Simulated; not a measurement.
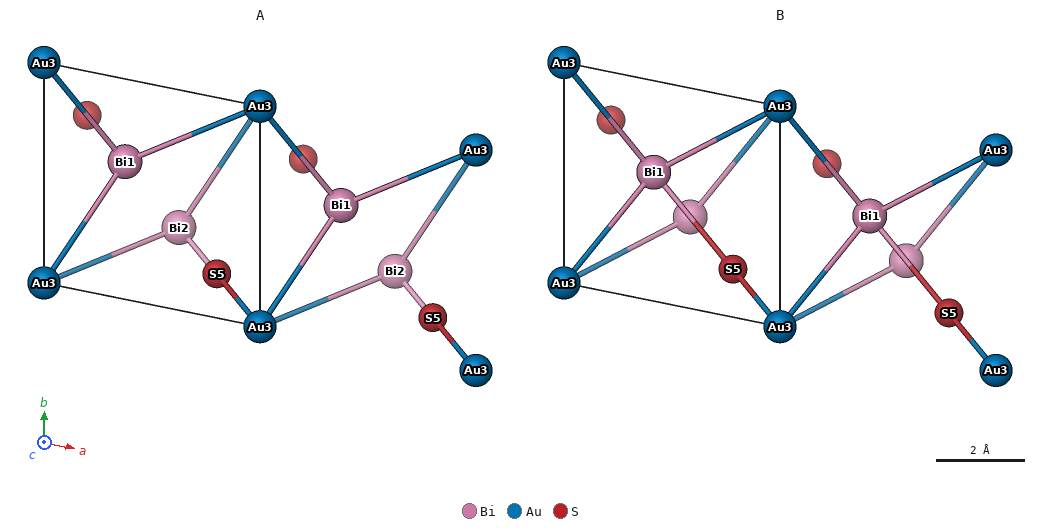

Two geometries of solid BiAuS (a generated structure, set up in Cmcm), drawn at one scale. One is the start of a relaxation, the other its converged end. Style: ball-and-stick. Shown: the cell of the calculation, repeated 2 × 1 × 1 with one cell outlined, along the c axis.

Level of theory: DFT, PAW plane waves, r2SCAN. Set-up: plane-wave cutoff 500 eV; k-point mesh 6 × 6 × 5; occupations fermi dirac; smearing width 0.1 eV; no spin polarisation; atoms relaxed in a fixed cell; at most 80 steps.

**Which one is relaxed?**

Structure B is the relaxed one. The start is a swapped structure. The energy falls by 0.298 eV per cell of the calculation in 5 accepted moves (6 points after the start). Largest force component: 2 eV/Å at the start, 0.001 eV/Å at the end. The line search rejected the trial step at point 4 of the run. The largest moves, 0.31 Å, are those of Bi atoms. By element the largest moves are Bi 0.31 Å, S 0.14 Å. Au stays in place. The cell doesn't change. Among the contacts that change: Bi–S 3.297 → 2.848 Å, Au–Bi 3.313 → 3.590 Å, Au–S 2.213 → 2.312 Å, Au–Bi 3.674 → 3.605 Å. Among the angles between lasting bonds that change: Au–S–Au 90.9° → 86.0°. The space group stays Cmcm (No. 63).

Timing: the run behind this (6 atoms in its input) needed 2.6 min (wall time) on 2 threads of Arm Neoverse V2. Launch command: `dft run input.yaml --threads 2 --pin off --max-ram 3584MiB --backend cpu --events-out ev --progress --plain --runs-dir out`. The host was shared, so the time is rough. The program was a development build.
